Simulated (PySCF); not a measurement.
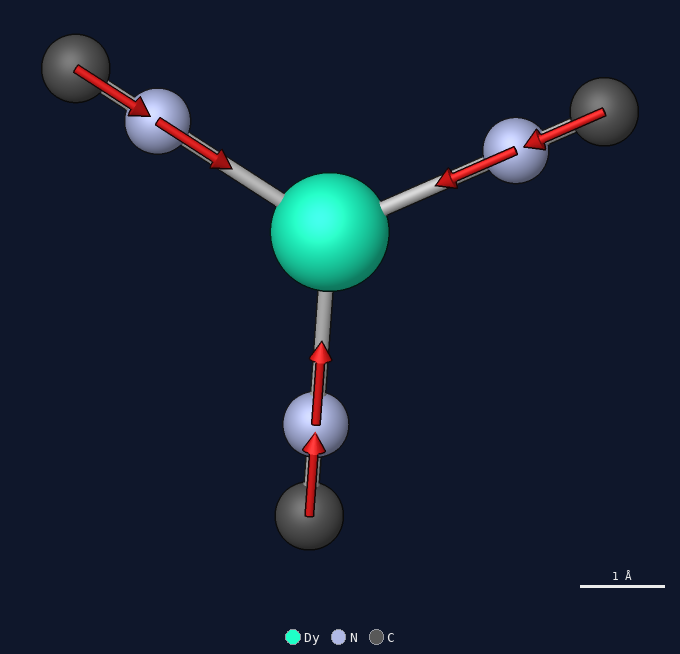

This is a relaxation of DyC3N3 (charge −1). The starting structure is drawn; red arrows show the displacements, 20 times their true length. The two geometries are superimposed by the best rigid fit.

Style: ball-and-stick. Shown at a tilt.

Theory: PySCF 2.14.0, RKS PBE0, Dy lcecp-0-SVP with ECP56, N def2-SVP, C def2-SVP; non-relativistic Hamiltonian with scalar-relativistic core potentials; density fitting. Set-up: symmetry kept (D3h).

Question: What did the optimiser do to the structure, and how much energy did it gain?

Answer: After 5 geometry steps the energy has fallen by 0.78 kcal/mol. Largest force component: 0.37 eV/Å at the start, 0.00078 eV/Å at the end. The largest moves after the best rigid fit, 0.054 Å, are those of N and C atoms. By element the largest moves are C 0.054 Å, N 0.054 Å. Dy stays in place. Some distances before and after: Dy–N 2.481 → 2.426 Å. The run took 29 s on 2 threads of Arm Neoverse V1, with other jobs on the host, peak memory 0.89 GiB.

Limits of the set-up: the basis has no diffuse functions, which an anion needs.
